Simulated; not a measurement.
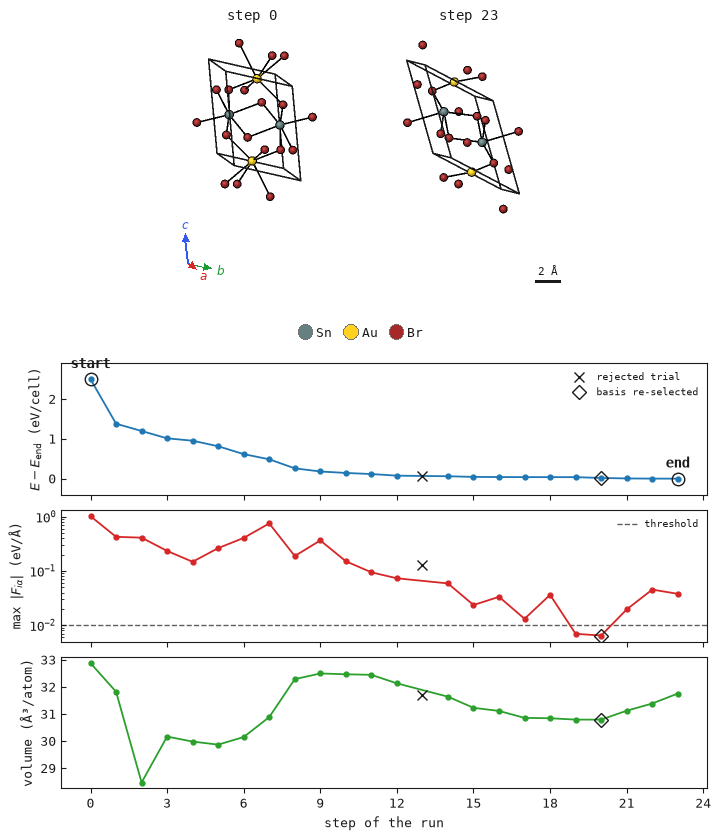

First and last geometry of a relaxation of solid SnAuBr₃ (built on the CoNiO3-2 type type), with the history of the run. A ball-and-stick model of the cell of the calculation, seen slightly off an axis.

Level of theory: DFT, PBEsol, plane waves, PAW.

Input file:
```yaml
crystal:
  lattice:
    - [7.395568, 0.0, 0.0]
    - [-3.6176444, 6.45120595, 0.0]
    - [-3.64525602, -2.10108148, 6.89108409]
  atoms:
    - { symbol: Sn, position: [0.683719, 0.835758, 0.523294] }
    - { symbol: Sn, position: [0.313561, 0.162176, 0.476612] }
    - { symbol: Au, position: [0.712577, 0.353937, 0.068116] }
    - { symbol: Au, position: [0.287914, 0.646354, 0.932458] }
    - { symbol: Br, position: [0.824509, 0.777027, 0.267949] }
    - { symbol: Br, position: [0.512176, 0.952962, 0.733628] }
    - { symbol: Br, position: [0.781406, 0.562898, 0.732036] }
    - { symbol: Br, position: [0.218782, 0.436929, 0.267159] }
    - { symbol: Br, position: [0.488584, 0.047513, 0.2656] }
    - { symbol: Br, position: [0.17677, 0.224445, 0.733149] }
kpoints:
  mp_grid: { grid: [4, 4, 4] }
hamiltonian:
  xc: pbesol
scf:
  occupations: { method: fermi_dirac, width: 0.03 }
relax:
  f_tol: 0.01
  cell: {}
  max_steps: 120
```

Command:
```bash
dft run input.yaml --threads 4 --pin off --max-ram 4608MiB --backend cpu --events-out ev --progress --plain --runs-dir out
```

**Read the history and describe the run.**

The run was cut off at its time limit before the relaxation converged, so the last structure is only a point on the way. The largest moves relative to the cell, 1.05 Å, are those of Br7 and Br8. Br8 goes roughly along [−2 −3 1]. By element the largest moves are Br 1.05 Å, Au 0.92 Å, Sn 0.65 Å. Cell: a 7.396 → 7.510 Å (+1.6 %), b 7.396 → 8.183 Å (+10.6 %), c 8.074 → 7.995 Å (−1.0 %), α 90.4° → 111.8°, β 116.8° → 108.0°, γ 119.3° → 119.1°. Volume −3.4 %. Near-neighbour distances that change, for instance: Au3–Br9 3.030 → 4.083 Å, Au4–Br6 3.040 → 4.083 Å, Au3–Br10 3.242 → 4.181 Å, Sn2–Br6 2.893 → 3.706 Å. Near contacts open, among them: Au3–Br9 (3.03 → 4.08 Å), Au4–Br6 (3.04 → 4.08 Å). Among the angles between lasting bonds that change: Br5–Sn2–Br8 97.7° → 79.9°, Br7–Sn1–Br10 97.5° → 79.9°, Br5–Sn2–Br9 96.4° → 81.5°. Within 0.06 Å the space group is P-1 at the start and P-1 at the end; at a tighter tolerance it can be lower. After 21 accepted moves (23 points after the start) the energy has fallen by 2.499 eV per cell of the calculation. Largest force component: 1 eV/Å at the start, 0.038 eV/Å at the end. Pressure: −0.94 GPa at the start and 0.06 GPa at the end. The line search rejected the trial step at point 13 of the run, counted from 0. At 1 point the geometry stayed and the basis and grid were re-selected for the new cell (energy shift of 20.4 meV per cell of the calculation at most each time).

Cost: the PBEsol relaxation behind this (10 atoms in its input) was stopped at its time limit after 5.7 min of wall time on 4 threads of Arm Neoverse V2, with a peak memory of 1.1 GiB. The host was shared with other jobs. The program was a development build.
